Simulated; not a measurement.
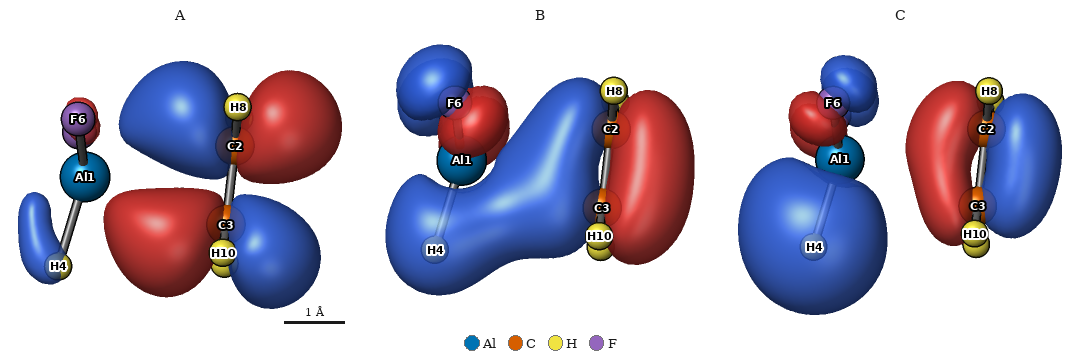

Figure. AlF2H···C2H4. Three frontier orbitals at ±0.1 Å⁻³ᐟ² (blue and red are the two phases), in no order.

The product side of a reaction path; geometry: PBE0-D4/def2-TZVP.

Computed with RKS PBE0-D4/def2-TZVPP.

Input file:

```
crystal:
  periodic: [false, false, false]
  atoms:
    - {symbol: Al, position_ang: [-1.101072, 0.786210, 0.367247]}
    - {symbol: C, position_ang: [1.244922, -0.178502, -0.029538]}
    - {symbol: C, position_ang: [0.351571, -1.028542, -0.541954]}
    - {symbol: H, position_ang: [-2.342082, -0.014109, -0.171449]}
    - {symbol: F, position_ang: [-0.601668, 2.133370, -0.457985]}
    - {symbol: F, position_ang: [-0.768944, 0.744815, 1.989991]}
    - {symbol: H, position_ang: [1.667921, 0.623048, -0.624694]}
    - {symbol: H, position_ang: [1.568812, -0.254446, 1.002516]}
    - {symbol: H, position_ang: [0.039487, -0.968039, -1.579766]}
    - {symbol: H, position_ang: [-0.058946, -1.843804, 0.045531]}
basis:
  gaussian: {orbitals: def2-TZVPP}
hamiltonian: {xc: pbe0, dispersion: d4}
output: {orbitals: {seedname: orbitals}}
```

Run with:

```sh
dft run in.yaml --threads 4 --pin off --events-out ev --progress --plain --max-ram 9574MiB
```

**Order the three orbitals by energy and name them.**

B is the HOMO−1 (−10.14 eV). By Hirshfeld shares it lies mainly on C3 (about 25 %), C2 (about 20 %), F5 (about 15 %), F6 (about 15 %), Al1 (about 15 %) and H4 (about 10 %). C is the HOMO (−8.78 eV). It lies mainly on H4 (about 40 %), Al1 (about 25 %), C2 (about 10 %) and C3 (about 10 %). A is the LUMO (−1.76 eV). By Hirshfeld shares it lies mainly on C2 (about 35 %) and C3 (about 30 %); π-antibonding (π*) across C2–C3.

**What is the HOMO–LUMO gap?**

7.02 eV between the orbital energies.

The PBE0-D4/def2-TZVPP run behind this (10 atoms in its input) took 2.6 s of wall time on 4 threads of Arm Neoverse V1. The host was shared, so the time is rough. The program was a development build.
